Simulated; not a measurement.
# HgPt2: one candidate structure, part 2 of 3

Aim: relax HgPt2 from this start, cadmium chloride type (R-3m, No. 166), and see where it ends.

DFT PBE, scalar-relativistic, plane waves, PAW. The steps go on from the part before.

**3. A loose first relaxation**

Changes to input.yaml since step 2:

```diff
@@ -22 +22,6 @@
   eigenvalues: true
+relax:
+  adjacent_minimum: "off"
+  f_tol: 0.04
+  max_steps: 70
+  cell: { stress_tol: 0.4 }
```

Run with:

```bash
dft run input.yaml --threads 1 --pin off --max-ram 2560MiB --backend cpu --events-out ev --progress --plain --runs-dir out
```

The log of the run:

```text
Warning: RAYON_NUM_THREADS=1 ignored (pool sized by the plan → 1); use --threads N
basis.fft_grid_basis auto: the FFT boxes are laid along the combinations [[1, 0, -1], [0, 1, -1], [0, 0, 1]] of the cell's own vectors, 3.527, 3.527 and 5.703 Å long. The dense box has 24×24×40 points. Along the cell's own vectors, as sized, it would have 40×40×40, 2.78 times as many. Of the 12 symmetry operations that the crystal satisfies within crystal.symmetry.tolerance (time reversal apart; of a slab, those that keep its plane) the dense box along the cell's own vectors carries 12, and the one as laid loses 8 of those. basis.fft_grid_basis: typed keeps the cell's own vectors: state it where this run's energies or levels are differenced outside the engine with another run's, or held beside a run that keeps those vectors.
Engine: dft, aarch64-unknown-linux-gnu
Pseudopotentials: kind: paw
Pseudopotential: Hg, paw, valence charge 20, recommended cutoff 420 eV (normal), Hg.paw
Pseudopotential: Pt, paw, valence charge 18, recommended cutoff 420 eV (normal), Pt.paw
Functional definition: PBE
  parameter kappa = 0.804
  parameter beta = 0.06672455060314922
  exchange = pbe_x(kappa = kappa, mu = beta*pi^2/3)
  correlation = pbe_c(beta = beta)
Crystal: 3 atoms, lattice volume = 57.404 Å³
Basis set: ecut = 420 eV, 1097 PW (Γ), FFT grids on a1−a3, a2−a3, a3, exchange–correlation on 48×48×80 points (8 copies of the dense FFT grid, shifted against one another)
Bands: 34, of which v1, the nominal top of the filled ones, is band 28 counted from 1 (27 counted from 0)
Symmetry: 12 space group operations
Space group: R-3m (ITA 166), of the structure as read, at distance tolerance 3.9e-5 Å
k-points: 32 of 216
Non-local potential: Hg, projectors of the file, l = 0: 3, l = 1: 2, l = 2: 2, l = 3: 1
Non-local potential: Pt, projectors of the file, l = 0: 3, l = 1: 2, l = 2: 2, l = 3: 1
PAW form: soft (Blöchl's): semilocal exchange-correlation on the pseudo side does not see the compensation charge
PAW one-centre angular grid: Hg, 590 points (default); XC on 64 Gauss nodes
PAW one-centre angular grid: Pt, 590 points (default); XC on 64 Gauss nodes
Initial density: superposition of atomic densities (neutral atoms: chi_scale 0, normalization atom), corrected by the library's trained network
Initial wavefunctions: pseudopotential atomic-orbital guess
Functional: x = pbe(κ = 0.804, μ = 0.2195149727645171), c = pbe(β = 0.06672455060314922)
SCF iter   1: F=—  HF=-38854.812288 eV  |F-HF|=—  |Δ(HF+E_count)|=         —  Δρ=6.22e-3  dr2=4.14e-2  ethr=1.77e-3  ⟨swp⟩=5.3  Hψ=4152  notcnv=0  defer=5
preconditioner: auto → LDOS  [metal: Δε(μ)=0.007 eV  Ē_g=9.996 eV  σ=0.100 eV  W_gap=0.04  n_scr=22 (ndim 8)  ℏωp=27.7 eV  f_vac=0.013  D(μ)=3.67/eV (n_scr^D=28)  β→1.0]
SCF iter   2: F=—  HF=-38854.809781 eV  |F-HF|=—  |Δ(HF+E_count)|=   2.51e-3  Δρ=4.65e-3  dr2=1.91e-2  ethr=7.39e-5  ⟨swp⟩=2.0  Hψ=1796  notcnv=0  defer=22
SCF iter   3: F=—  HF=-38854.805596 eV  |F-HF|=—  |Δ(HF+E_count)|=   4.19e-3  Δρ=1.94e-3  dr2=5.83e-3  ethr=3.42e-5  ⟨swp⟩=2.0  Hψ=1575  notcnv=0  defer=22
SCF iter   4: F=—  HF=-38854.804570 eV  |F-HF|=—  |Δ(HF+E_count)|=   1.03e-3  Δρ=1.16e-3  dr2=1.27e-3  ethr=1.04e-5  ⟨swp⟩=2.1  Hψ=1271  notcnv=0  defer=22
SCF iter   5: F=—  HF=-38854.804279 eV  |F-HF|=—  |Δ(HF+E_count)|=   2.91e-4  Δρ=3.49e-4  dr2=1.01e-4  ethr=2.26e-6  ⟨swp⟩=2.1  Hψ=1527  notcnv=0  defer=22
SCF iter   6: F=—  HF=-38854.804250 eV  |F-HF|=—  |Δ(HF+E_count)|=   2.89e-5  Δρ=8.02e-5  dr2=2.63e-6  ethr=1.81e-7  ⟨swp⟩=2.0  Hψ=1509  notcnv=0  defer=22
SCF iter   7: F=—  HF=-38854.804257 eV  |F-HF|=—  |Δ(HF+E_count)|=   6.62e-6  Δρ=1.59e-5  dr2=1.38e-7  ethr=4.69e-9  ⟨swp⟩=2.1  Hψ=1626  notcnv=0  defer=22
SCF iter   8: F=-38854.804257 eV  HF=-38854.804257 eV  |F-HF|=3.17e-9  |Δ(HF+E_count)|=   4.79e-8  Δρ=3.04e-6  dr2=4.60e-9  ethr=1.79e-10  ⟨swp⟩=8.4  Hψ=4193  notcnv=0
SCF 1 converged in 8 iterations: F = -38854.804257 eV  dr2 = 4.60e-9
relax step   1: F+E_penalty+E_count = -38854.80425673 eV  Δ(F+E_penalty+E_count) = +0.000e0 eV  max|allowed force component| = 6.667e0 eV/Å  Δτ_max = 0.0000 Å  P = +36.747 GPa  Ω = 57.404 Å³  (8 SCF iters, dr2 threshold 1.00e-7 eV, accepted)
Crystal: 3 atoms, lattice volume = 61.094 Å³
Basis set: ecut = 420 eV, 1189 PW (Γ), FFT grids on a1−a3, a2−a3, a3, exchange–correlation on 48×48×80 points (8 copies of the dense FFT grid, shifted against one another)
Initial density: handed on by an earlier stage of this run
Initial wavefunctions: those handed on with the density
iter 1 solved again at ethr=1.31e-4 eV; its pass at ethr=3.10e-3 eV (dr2=7.36e-2 eV) is discarded
SCF iter   1: F=—  HF=-38857.161445 eV  |F-HF|=—  |Δ(HF+E_count)|=         —  Δρ=2.13e-2  dr2=7.35e-2  ethr=1.31e-4  ⟨swp⟩=1.3  Hψ=5096  notcnv=0
preconditioner: auto → Kerker (q_TF=auto, 2.689 Å⁻¹)  [metal: Δε(μ)=0.063 eV  Ē_g=9.218 eV  σ=0.100 eV  W_gap=0.34  n_scr=22 (ndim 8)  ℏωp=26.9 eV  f_vac=0.001  D(μ)=1.88/eV (n_scr^D=16)]
SCF iter   2: F=—  HF=-38857.156937 eV  |F-HF|=—  |Δ(HF+E_count)|=   4.51e-3  Δρ=1.16e-2  dr2=2.41e-2  ethr=1.31e-4  ⟨swp⟩=1.0  Hψ=1088  notcnv=0
SCF iter   3: F=—  HF=-38857.155780 eV  |F-HF|=—  |Δ(HF+E_count)|=   1.16e-3  Δρ=1.21e-3  dr2=1.68e-3  ethr=4.30e-5  ⟨swp⟩=2.5  Hψ=1607  notcnv=0
SCF iter   4: F=—  HF=-38857.155585 eV  |F-HF|=—  |Δ(HF+E_count)|=   1.95e-4  Δρ=3.08e-4  dr2=1.33e-4  ethr=3.01e-6  ⟨swp⟩=2.0  Hψ=1396  notcnv=0
SCF iter   5: F=—  HF=-38857.155568 eV  |F-HF|=—  |Δ(HF+E_count)|=   1.78e-5  Δρ=8.38e-5  dr2=5.60e-6  ethr=2.37e-7  ⟨swp⟩=2.4  Hψ=1534  notcnv=0
SCF iter   6: F=—  HF=-38857.155568 eV  |F-HF|=—  |Δ(HF+E_count)|=   7.93e-7  Δρ=2.66e-5  dr2=5.92e-7  ethr=1.00e-8  ⟨swp⟩=2.4  Hψ=1603  notcnv=0
SCF iter   7: F=-38857.155569 eV  HF=-38857.155569 eV  |F-HF|=9.82e-9  |Δ(HF+E_count)|=   2.15e-7  Δρ=8.24e-6  dr2=5.66e-8  ethr=5.36e-10  ⟨swp⟩=5.2  Hψ=3971  notcnv=0
SCF 2 converged in 7 iterations: F = -38857.155569 eV  dr2 = 5.66e-8
relax step   2: F+E_penalty+E_count = -38857.15556866 eV  Δ(F+E_penalty+E_count) = -2.351e0 eV  max|allowed force component| = 3.220e0 eV/Å  Δτ_max = 0.1995 Å  P = +3.560 GPa  Ω = 61.094 Å³  energy of the carried Pulay correction = -1.594e-3 eV  (7 SCF iters, dr2 threshold 3.00e-7 eV, accepted)
Crystal: 3 atoms, lattice volume = 58.285 Å³
Basis set: ecut = 420 eV, 1145 PW (Γ), FFT grids on a1−a3, a2−a3, a3, exchange–correlation on 48×48×80 points (8 copies of the dense FFT grid, shifted against one another)
iter 1 solved again at ethr=1.67e-4 eV; its pass at ethr=3.10e-3 eV (dr2=9.34e-2 eV) is discarded
SCF iter   1: F=—  HF=-38858.148565 eV  |F-HF|=—  |Δ(HF+E_count)|=         —  Δρ=2.29e-2  dr2=9.37e-2  ethr=1.67e-4  ⟨swp⟩=1.2  Hψ=5171  notcnv=0
preconditioner: auto → Kerker (q_TF=auto, 2.710 Å⁻¹)  [metal: Δε(μ)=0.016 eV  Ē_g=9.413 eV  σ=0.100 eV  W_gap=0.09  n_scr=22 (ndim 8)  ℏωp=27.5 eV  f_vac=0.000  D(μ)=3.46/eV (n_scr^D=28)]
SCF iter   2: F=—  HF=-38858.137924 eV  |F-HF|=—  |Δ(HF+E_count)|=   1.06e-2  Δρ=1.21e-2  dr2=2.64e-2  ethr=1.67e-4  ⟨swp⟩=1.0  Hψ=1088  notcnv=0
SCF iter   3: F=—  HF=-38858.135288 eV  |F-HF|=—  |Δ(HF+E_count)|=   2.64e-3  Δρ=1.26e-3  dr2=1.66e-3  ethr=4.71e-5  ⟨swp⟩=2.1  Hψ=1378  notcnv=0
SCF iter   4: F=—  HF=-38858.135121 eV  |F-HF|=—  |Δ(HF+E_count)|=   1.67e-4  Δρ=3.48e-4  dr2=2.46e-4  ethr=2.96e-6  ⟨swp⟩=1.1  Hψ=1114  notcnv=0
SCF iter   5: F=—  HF=-38858.135089 eV  |F-HF|=—  |Δ(HF+E_count)|=   3.23e-5  Δρ=1.10e-4  dr2=8.80e-6  ethr=4.39e-7  ⟨swp⟩=2.0  Hψ=1390  notcnv=0
SCF iter   6: F=—  HF=-38858.135089 eV  |F-HF|=—  |Δ(HF+E_count)|=   8.17e-7  Δρ=3.44e-5  dr2=7.05e-7  ethr=1.57e-8  ⟨swp⟩=2.6  Hψ=1712  notcnv=0
SCF iter   7: F=-38858.135090 eV  HF=-38858.135090 eV  |F-HF|=8.65e-9  |Δ(HF+E_count)|=   3.01e-7  Δρ=9.23e-6  dr2=6.01e-8  ethr=5.36e-10  ⟨swp⟩=5.1  Hψ=4121  notcnv=0
SCF 3 converged in 7 iterations: F = -38858.135090 eV  dr2 = 6.01e-8
relax step   3: F+E_penalty+E_count = -38858.13508969 eV  Δ(F+E_penalty+E_count) = -9.795e-1 eV  max|allowed force component| = 1.661e0 eV/Å  Δτ_max = 0.1947 Å  P = +1.015 GPa  Ω = 58.285 Å³  energy of the carried Pulay correction = -3.900e-4 eV  (7 SCF iters, dr2 threshold 3.00e-7 eV, accepted)
[... from here on, the SCF cycles and remarks between the steps are left out ...]
relax step   4: F+E_penalty+E_count = -38858.32918576 eV  Δ(F+E_penalty+E_count) = -1.941e-1 eV  max|allowed force component| = 7.776e-1 eV/Å  Δτ_max = 0.0619 Å  P = -1.838 GPa  Ω = 58.714 Å³  energy of the carried Pulay correction = -5.778e-4 eV  (6 SCF iters, dr2 threshold 3.00e-7 eV, accepted)
relax step   5: F+E_penalty+E_count = -38858.38081565 eV  Δ(F+E_penalty+E_count) = -5.163e-2 eV  max|allowed force component| = 1.243e0 eV/Å  Δτ_max = 0.0955 Å  P = +3.730 GPa  Ω = 56.419 Å³  energy of the carried Pulay correction = +4.434e-4 eV  (6 SCF iters, dr2 threshold 3.00e-7 eV, accepted)
relax step   6: F+E_penalty+E_count = -38858.46322452 eV  Δ(F+E_penalty+E_count) = -8.241e-2 eV  max|allowed force component| = 3.437e-1 eV/Å  Δτ_max = 0.0330 Å  P = -2.795 GPa  Ω = 57.982 Å³  energy of the carried Pulay correction = -2.563e-4 eV  (6 SCF iters, dr2 threshold 3.00e-7 eV, accepted)
relax step   7: F+E_penalty+E_count = -38858.54948616 eV  Δ(F+E_penalty+E_count) = -8.626e-2 eV  max|allowed force component| = 4.471e-1 eV/Å  Δτ_max = 0.0037 Å  P = -4.929 GPa  Ω = 57.498 Å³  energy of the carried Pulay correction = -4.176e-5 eV  (6 SCF iters, dr2 threshold 3.00e-7 eV, accepted)
relax step   8: F+E_penalty+E_count = -38858.67296882 eV  Δ(F+E_penalty+E_count) = -1.235e-1 eV  max|allowed force component| = 6.771e-1 eV/Å  Δτ_max = 0.0071 Å  P = -6.748 GPa  Ω = 56.374 Å³  energy of the carried Pulay correction = +4.637e-4 eV  (6 SCF iters, dr2 threshold 3.00e-7 eV, accepted)
relax step   9: F+E_penalty+E_count = -38858.82665628 eV  Δ(F+E_penalty+E_count) = -1.537e-1 eV  max|allowed force component| = 5.846e-1 eV/Å  Δτ_max = 0.0185 Å  P = -8.568 GPa  Ω = 54.830 Å³  energy of the carried Pulay correction = +1.175e-3 eV  (6 SCF iters, dr2 threshold 3.00e-7 eV, accepted)
relax step  10: F+E_penalty+E_count = -38858.86121655 eV  Δ(F+E_penalty+E_count) = -3.456e-2 eV  max|allowed force component| = 1.192e0 eV/Å  Δτ_max = 0.0867 Å  P = +5.137 GPa  Ω = 49.546 Å³  energy of the carried Pulay correction = +3.763e-3 eV  (7 SCF iters, dr2 threshold 3.00e-7 eV, accepted)
relax step  11: F+E_penalty+E_count = -38858.96235882 eV  Δ(F+E_penalty+E_count) = -1.011e-1 eV  max|allowed force component| = 3.279e-2 eV/Å  Δτ_max = 0.0545 Å  P = -1.914 GPa  Ω = 51.873 Å³  energy of the carried Pulay correction = +2.592e-3 eV  (7 SCF iters, dr2 threshold 3.00e-7 eV, accepted)
relax step  12: F+E_penalty+E_count = -38858.96945344 eV  Δ(F+E_penalty+E_count) = -7.095e-3 eV  max|allowed force component| = 2.472e-2 eV/Å  Δτ_max = 0.0014 Å  P = +1.264 GPa  Ω = 50.816 Å³  energy of the carried Pulay correction = +3.118e-3 eV  (6 SCF iters, dr2 threshold 3.00e-7 eV, accepted)
relax step  13: F+E_penalty+E_count = -38858.96653063 eV  Δ(F+E_penalty+E_count) = +2.923e-3 eV  max|allowed force component| = 1.029e-1 eV/Å  Δτ_max = 0.0040 Å  P = -0.865 GPa  Ω = 50.990 Å³  energy of the carried Pulay correction = +3.031e-3 eV  (6 SCF iters, dr2 threshold 3.00e-7 eV, rejected (line search))
relax step  14: F+E_penalty+E_count = -38858.97090749 eV  Δ(F+E_penalty+E_count) = -1.454e-3 eV  max|allowed force component| = 1.068e-3 eV/Å  Δτ_max = 0.0006 Å  P = +0.035 GPa  Ω = 51.025 Å³  energy of the carried Pulay correction = +3.013e-3 eV  (6 SCF iters, accepted)
relax step  15: F+E_penalty+E_count = -38859.09261863 eV  Δ(F+E_penalty+E_count) = -1.217e-1 eV  max|allowed force component| = 7.544e-3 eV/Å  Δτ_max = 0.0000 Å  P = +3.518 GPa  Ω = 51.025 Å³  stress off target by 1.02e1 GPa  SCF on the basis re-selected at this cell (its energy is not comparable with the rows above)  (6 SCF iters)
relax step  16: F+E_penalty+E_count = -38859.14233897 eV  Δ(F+E_penalty+E_count) = -4.972e-2 eV  max|allowed force component| = 8.026e-3 eV/Å  Δτ_max = 0.0004 Å  P = +2.003 GPa  Ω = 51.187 Å³  energy of the carried Pulay correction = -7.822e-5 eV  (6 SCF iters, dr2 threshold 3.00e-7 eV, accepted)
relax step  17: F+E_penalty+E_count = -38859.16987292 eV  Δ(F+E_penalty+E_count) = -2.753e-2 eV  max|allowed force component| = 2.214e-2 eV/Å  Δτ_max = 0.0019 Å  P = +0.710 GPa  Ω = 51.348 Å³  energy of the carried Pulay correction = -1.600e-4 eV  (6 SCF iters, dr2 threshold 3.00e-7 eV, accepted)
relax step  18: F+E_penalty+E_count = -38859.17191368 eV  Δ(F+E_penalty+E_count) = -2.041e-3 eV  max|allowed force component| = 3.333e-3 eV/Å  Δτ_max = 0.0009 Å  P = -0.368 GPa  Ω = 51.608 Å³  energy of the carried Pulay correction = -2.716e-4 eV  (6 SCF iters, dr2 threshold 3.00e-7 eV, accepted)
Basis set: ecut = 420 eV, 995 PW (Γ), FFT grids on a1−a3, a2−a3, a3, exchange–correlation on 40×40×100 points (8 copies of the dense FFT grid, shifted against one another)
iter 1 solved again at ethr=2.00e-8 eV; its pass at ethr=3.10e-3 eV (dr2=1.12e-5 eV) is discarded
SCF iter   1: F=—  HF=-38859.171963 eV  |F-HF|=—  |Δ(HF+E_count)|=         —  Δρ=2.81e-4  dr2=1.60e-6  ethr=2.00e-8  ⟨swp⟩=3.0  Hψ=6565  notcnv=0
preconditioner: auto → Kerker (q_TF=auto, 2.766 Å⁻¹)  [metal: Δε(μ)=0.018 eV  Ē_g=10.339 eV  σ=0.100 eV  W_gap=0.10  n_scr=18 (ndim 8)  ℏωp=29.2 eV  f_vac=0.000  D(μ)=1.89/eV (n_scr^D=16)]
SCF iter   2: F=—  HF=-38859.172052 eV  |F-HF|=—  |Δ(HF+E_count)|=   8.86e-5  Δρ=1.43e-4  dr2=4.12e-7  ethr=2.85e-9  ⟨swp⟩=1.0  Hψ=1088  notcnv=0
SCF iter   3: F=—  HF=-38859.172078 eV  |F-HF|=—  |Δ(HF+E_count)|=   2.62e-5  Δρ=4.65e-6  dr2=3.17e-9  ethr=7.36e-10  ⟨swp⟩=2.7  Hψ=1875  notcnv=0
iter 4 did not close the SCF: its close was put off for the readings that it lacked (scf_convergence_deferred on its scf_iter line)
SCF iter   4: F=-38859.172078 eV  HF=-38859.172078 eV  |F-HF|=1.60e-10  |Δ(HF+E_count)|=   5.97e-9  Δρ=6.66e-7  dr2=2.80e-10  ethr=5.67e-12  ⟨swp⟩=2.7  Hψ=2063  notcnv=0
iter 5 did not close the SCF: its close was put off for the readings that it lacked (scf_convergence_deferred on its scf_iter line)
SCF iter   5: F=-38859.172078 eV  HF=-38859.172078 eV  |F-HF|=1.46e-11  |Δ(HF+E_count)|=  1.46e-11  Δρ=1.98e-7  dr2=4.24e-11  ethr=1.00e-12  ⟨swp⟩=1.0  Hψ=1088  notcnv=0
SCF iter   6: F=-38859.172078 eV  HF=-38859.172078 eV  |F-HF|=0.00e0  |Δ(HF+E_count)|=  7.28e-12  Δρ=5.04e-8  dr2=6.38e-12  ethr=1.00e-12  ⟨swp⟩=2.0  Hψ=2558  notcnv=0
SCF 19 converged in 6 iterations: F = -38859.172078 eV  dr2 = 6.38e-12
relax step  19: F+E_penalty+E_count = -38859.17207779 eV  Δ(F+E_penalty+E_count) = -1.641e-4 eV  max|allowed force component| = 3.323e-3 eV/Å  Δτ_max = 0.0000 Å  P = -0.363 GPa  Ω = 51.608 Å³  stress off target by 3.71e-1 GPa  SCF on the basis re-selected at this cell (its energy is not comparable with the rows above)  (6 SCF iters)
basis re-selected at this cell: Δ(F+E_penalty+E_count) = -1.641e-4 eV, ΔP = +0.005 GPa vs the last step (what re-selecting the basis moved, of the pressure what is left beyond the Pulay correction that the steps carried, after the strain that the cell walked since its last selection, with what the two solves' SCF thresholds leave and, on support functions, any second-order correction that the steps lacked; it is no measure of the basis error at this ecutwfc). The dense FFT grid was sized anew with the basis: this SCF ran on 20×20×50 points, the steps before it on 20×20×48, so part of this shift can come from that change (see relax.cell in the input reference). This SCF's stress stands 3.71e-1 GPa from its target on what of the cell is left free (relax.cell.stress_tol is 4.00e-1 GPa) and its largest allowed force component is 3.32e-3 eV/Å (relax.f_tol is 4.00e-2 eV/Å): within both
SCF converged after 6 iterations
Free energy (F): -38859.172078 eV
Harris-Foulkes:  -38859.172078 eV  (|F-HF|=0.00e0)
Internal energy: -38859.162604 eV  (E = F + TS)
E sigma→0 (E₀):  -38859.167341 eV
Entropy (-TS):   -0.009474 eV (-3.158 meV/atom)
Fermi energy:    20.462128 eV
--- Per-component energies (eV) ---
  E_band       = -628.320381
  E_kinetic    = 1877.564148
  E_local      = -5280.985339  (includes V_loc(G=0)·N_el)
  E_nonlocal   = 472.553637
  E_hartree    = 2093.036160
  E_xc         = -743.573996
  E_vxc        = -867.519569  (∫ρ·V_xc dr)
  E_paw        = -28851.505726  (= ΣΔE_a)
  E_vpaw       = -1016.006926  (= ΣTr[D̂ρ^β])
  E_aug_tail   = 0.001365  (compensation charges beyond the density's cutoff)
  E_ewald      = -8426.252852
  E_smearing   = -0.009474  (= −TS)
  E_closure    = 0.000000  (closes the sum)
  Σ components = -38859.172078   (vs F -38859.172078, Δ=0.00e0)
--- Forces (eV/Å), atoms counted from 1 ---
  atom   1  Hg    -0.00000000     0.00000000     0.00000000
  atom   2  Pt     0.00000000    -0.00000000     0.00332340
  atom   3  Pt    -0.00000000     0.00000000    -0.00332340
  max |Σ_I F_I| component: 9.25e-18 eV/Å
--- Stress (GPa, compression-positive) ---
       -0.370927       0.000000      -0.000000
        0.000000      -0.370927      -0.000000
       -0.000000      -0.000000      -0.347660
  P = ⅓ Tr σ = -0.3632 GPa (-3.632 kbar)
--- Band table (eV; the first three rows and the last of 32) ---
  k-point 0: bands = ["-94.8563", "-77.5029", "-77.4927", "-43.2942", "-43.2942", "-43.2638", "-31.7729", "-31.6489", "-31.6489", "-31.6235", "-31.6235", "-31.6108", "10.0573", "11.6674", "12.6648", "12.6648", "13.8676", "13.8676", "13.9080", "14.9153", "17.0432", "17.4798", "17.4798", "17.5736", "17.6840", "17.6840", "19.1368", "19.1368", "19.8234", "19.8234", "27.9401", "29.1457", "33.9290", "35.2350"]
  k-point 1: bands = ["-94.8551", "-77.4995", "-77.4906", "-43.3213", "-43.3011", "-43.2608", "-31.7625", "-31.7076", "-31.6726", "-31.6645", "-31.6350", "-31.6085", "10.8670", "12.1005", "12.5153", "13.0988", "13.1128", "13.7712", "14.8111", "15.1488", "16.8326", "17.1678", "17.4457", "17.6383", "18.0256", "18.1162", "19.0441", "19.5180", "19.8529", "20.3424", "28.1252", "29.7499", "32.4192", "34.6918"]
  k-point 2: bands = ["-94.8528", "-77.4924", "-77.4865", "-43.3752", "-43.3151", "-43.2547", "-31.8177", "-31.8024", "-31.7015", "-31.6950", "-31.6587", "-31.6178", "11.3708", "12.2206", "12.8386", "13.5678", "13.9940", "14.0968", "15.2699", "15.6588", "16.0563", "17.3361", "17.8768", "18.2370", "18.8151", "19.2813", "19.8332", "19.9378", "20.4539", "21.5937", "26.0779", "28.7085", "29.6360", "31.1060"]
  k-point 31: bands = ["-94.8563", "-77.5029", "-77.4927", "-43.2942", "-43.2942", "-43.2638", "-31.7720", "-31.6489", "-31.6489", "-31.6235", "-31.6235", "-31.6117", "10.2833", "12.1975", "12.2571", "12.6675", "12.6675", "13.8606", "13.8606", "15.1419", "17.0317", "17.5871", "17.5871", "17.6340", "17.6340", "18.9670", "18.9670", "19.5601", "19.9425", "19.9425", "23.7950", "33.6639", "34.4754", "34.8547"]
--- Relaxed structure (17 steps of the walk, 16 accepted, 2 SCFs on fresh bases) ---
  F+E_penalty+E_count = -38859.17207779 eV   max|allowed force component| = 3.323e-3 eV/Å   (the final SCF, on the basis selected at the relaxed cell)
  cell:  # Å, volume = 51.6078 Å³
    - [1.4515615094950958, 0.8380594282522928, 7.070555050983584]
    - [-1.4515615094950958, 0.8380594282522928, 7.070555050983584]
    - [-2.7180348068910465e-33, -1.6761188565045868, 7.070555050983584]
  atoms:
    - { symbol: Hg, position: [-5.970237198292917e-19, -5.970237198292912e-19, -5.970237198292939e-19] }
    - { symbol: Pt, position: [0.7785664062793954, 0.7785664062793954, 0.7785664062793953] }
    - { symbol: Pt, position: [0.22143359372060462, 0.22143359372060462, 0.22143359372060464] }
```

Run time: 68 s. Hardware: 1 thread of Arm Neoverse V1, shared host; peak memory 0.36 GiB.

Step by step:

| step | E - E(step 1) (eV/cell) | largest force component (eV/Å) | pressure (GPa) | volume (Å³) |
| --- | --- | --- | --- | --- |
| 1 | 0.0000 | 6.6667 | 36.75 | 57.40 |
| 2 | -2.3513 | 3.2195 | 3.56 | 61.09 |
| 3 | -3.3308 | 1.6607 | 1.01 | 58.29 |
| 4 | -3.5249 | 0.7776 | -1.84 | 58.71 |
| 5 | -3.5766 | 1.2433 | 3.73 | 56.42 |
| 6 | -3.6590 | 0.3437 | -2.79 | 57.98 |
| 7 | -3.7452 | 0.4471 | -4.93 | 57.50 |
| 8 | -3.8687 | 0.6771 | -6.75 | 56.37 |
| 9 | -4.0224 | 0.5846 | -8.57 | 54.83 |
| 10 | -4.0570 | 1.1924 | 5.14 | 49.55 |
| 11 | -4.1581 | 0.0328 | -1.91 | 51.87 |
| 12 | -4.1652 | 0.0247 | 1.26 | 50.82 |
| 13 | -4.1623 | 0.1029 | -0.86 | 50.99 |
| 14 | -4.1666 | 0.0011 | 0.04 | 51.03 |
| 15 | -4.2884 | 0.0075 | 3.52 | 51.03 |
| 16 | -4.3381 | 0.0080 | 2.00 | 51.19 |
| 17 | -4.3656 | 0.0221 | 0.71 | 51.35 |
| 18 | -4.3677 | 0.0033 | -0.37 | 51.61 |
| 19 | -4.3678 | 0.0033 | -0.36 | 51.61 |

Step 1 is the start. Steps 15, 19 each repeat the geometry before them on a plane-wave basis chosen anew, so the energy can jump there without any move. Step 13 was tried and not accepted.

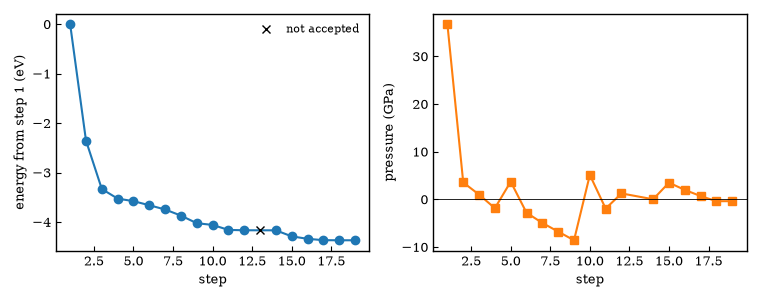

Energy and pressure along the relaxation.

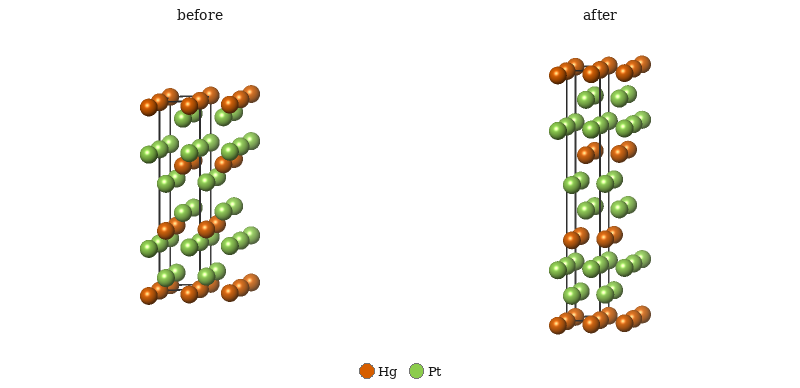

The structure before (left) and after (right) the relaxation, drawn at the same scale.

Lengths and angles in the start's conventional setting:

|  | before | after | change |
| --- | --- | --- | --- |
| a (Å) | 3.527 | 2.903 | -17.7 % |
| b (Å) | 3.527 | 2.903 | -17.7 % |
| c (Å) | 15.981 | 21.212 | +32.7 % |
| volume (Å³/atom) | 19.13 | 17.20 | -10.1 % |
| shortest distance (Å) | 2.433 | 2.865 | +17.7 % |
| space group (0.01 Å) | R-3m | R-3m | same |

Forces and stress were held to the start's 12 operations: a distortion of lower symmetry was not tested.

(Continued in part 3 of 3.)
